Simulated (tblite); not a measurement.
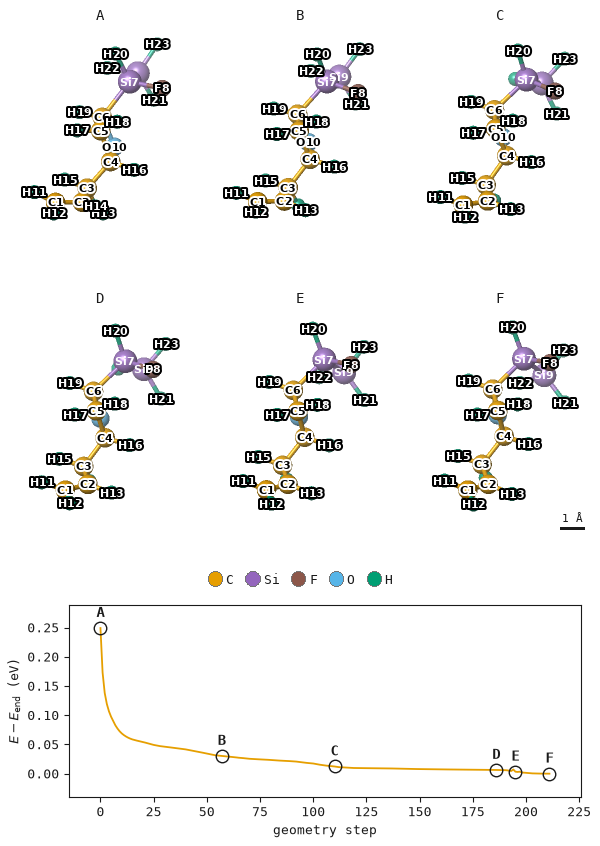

Frames of a relaxation of C6H13FOSi2, marked on the history of the run. Style: ball-and-stick. Shown from a free direction.

These are results of GFN2-xTB geometry optimisation, gas phase (tblite), not measurements. 

Describe the path.

Answer. The energy falls by 0.249 eV in 211 geometry steps. The atom that moves furthest after the best rigid fit is H21 (1.48 Å). By element the largest moves are H 1.48 Å, O 0.95 Å, Si 0.92 Å, F 0.80 Å, C 0.69 Å. Some distances before and after: Si9–H23 1.498 → 1.472 Å, C2–H13 1.108 → 1.082 Å, Si7–H20 1.488 → 1.463 Å, C6–Si7 1.935 → 1.910 Å. Among the angles between lasting bonds that change: Si9–Si7–H20 110.5° → 126.8°, Si7–C6–O10 114.9° → 106.4°, F8–Si7–H20 107.1° → 99.6°. Among other motions, torsion angles change about C6–Si7 by about 40°. From step 0 to 57: H19 moves most (0.37 Å), energy −0.219 eV. From step 57 to 110: H21 moves most (0.56 Å), energy −0.018 eV. From step 110 to 186: H22 moves most (0.32 Å), energy −0.006 eV. From step 186 to 195: H22 moves most (0.38 Å), energy −0.003 eV. From step 195 to 211: H22 moves most (0.25 Å), energy −0.003 eV.

Cost: the GFN2-xTB geometry optimisation behind this (23 atoms in its input) took 4 s on one thread of Arm Neoverse N1, with a peak memory of 0.18 GiB. The host was shared with other jobs, which can slow a run.
